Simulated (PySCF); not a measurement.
C2H4Br2: single-point calculation

System: C2H4Br2, SMILES BrCCBr.
Method: CASSCF/def2-SVP, RHF (PySCF 2.14.0).

The run did not end well. The geometry comes from this level: PBE0-D4/def2-TZVP.

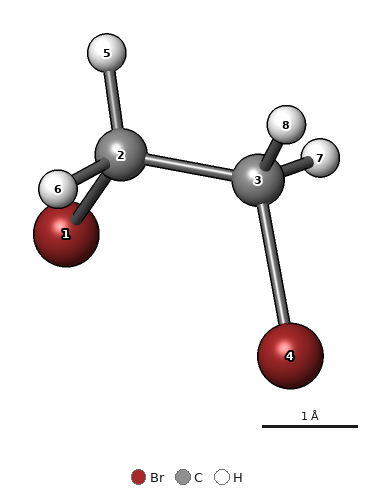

*The input geometry (ball-and-stick view, seen at a tilt; atoms are numbered from 1 in the order of the input).*

**Outcome**

| quantity | value |
| --- | --- |
| outcome | not converged |
| total energy | −5222.237468 hartree |
| SCF energy | −5222.205891 hartree |
| CASSCF energy | −5222.237468 hartree |
| correlation energy | −0.031578 hartree |
| basis functions | 112 |
| HOMO of the SCF reference | −10.76 eV |
| LUMO of the SCF reference | 3.63 eV |
| hardware | 8 threads of Arm Neoverse N1, 90 GiB of memory available, host not shared |
| wall time | 68 s (CPU time 13 min) |
| peak memory | 0.53 GiB |

**What went wrong**

The run did not converge. Its last values are not results.

**The input (job.py)**
```python
from pyscf import gto, scf, mcscf

mol = gto.M(
    atom='''
Br    -2.136900     0.202700    -0.670800
C     -0.454500     0.602500     0.204400
C      0.638500    -0.358800    -0.161400
Br     0.347400    -2.139200     0.546800
H     -0.182100     1.607400    -0.119900
H     -0.654000     0.606100     1.273700
H      0.743700    -0.466600    -1.238600
H      1.582700    -0.019600     0.265800
''',
    charge=0,
    verbose=3,
    basis='def2-svp',
    max_memory=39680,
)

myscf = scf.RHF(mol)
myscf.conv_tol = 1e-09
myscf.init_guess = 'atom'
myscf.kernel()

cas = mcscf.CASSCF(myscf, 6, 6)
cas.fix_spin_(ss=0.0)
cas.natorb = True
cas.kernel()
e_final = cas.e_tot
print('E = %.10f Eh' % e_final)
```

Run as:
```bash
OMP_NUM_THREADS=8 python job.py
```

**The program's output**
```
converged SCF energy = -5222.20589061326
CASSCF energy = -5222.23746823547
CASCI E = -5222.23746823547  E(CI) = -6.67518025373920  S^2 = 0.0000000
E = -5222.2374682355 Eh
```
